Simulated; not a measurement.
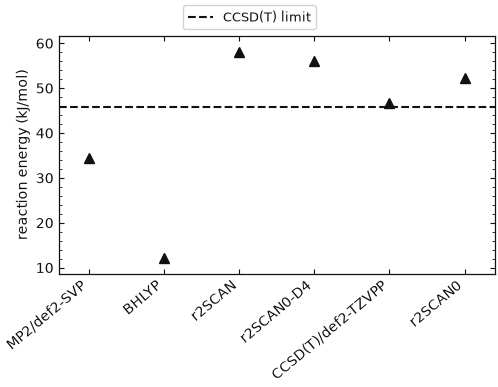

Electronic reaction energy of Al₂Si₂H₈O ([AlH2][SiH2][O][AlH][SiH3]) + HCl (Cl) → AlSiH₄Cl ([SiH3][AlH][Cl]) + AlSiH₅O (O[SiH2][AlH2]) (SMILES in brackets) at several levels (functionals in def2-TZVPP unless a basis is named), isolated molecules at PBE0-D4 triple-zeta geometries, minima by their frequencies, no zero-point or thermal terms. The line is frozen-core CCSD(T) at the basis limit (MP2 extrapolated from triple and quadruple zeta, plus CCSD(T) less MP2 in a smaller set). No dispersion term is added to BHLYP, r2SCAN and r2SCAN0. The distance of MP2/def2-SVP and CCSD(T)/def2-TZVPP to the limit includes basis error.

### Which level comes closest to the line (CCSD(T) limit), and which misses most?

Closest CCSD(T)/def2-TZVPP (46.6 kJ/mol), against 45.8 kJ/mol; farthest BHLYP (12.2 kJ/mol).

### Give the values.

```tsv
level	kJ/mol	less CCSD(T) limit
MP2/def2-SVP	34.5	−11.3
BHLYP	12.2	−33.5
r2SCAN	58.0	12.2
r2SCAN0-D4	56.0	10.2
CCSD(T)/def2-TZVPP	46.6	0.8
r2SCAN0	52.2	6.4
CCSD(T) limit	45.8	0.0
```

Note: one conformer of each flexible molecule.
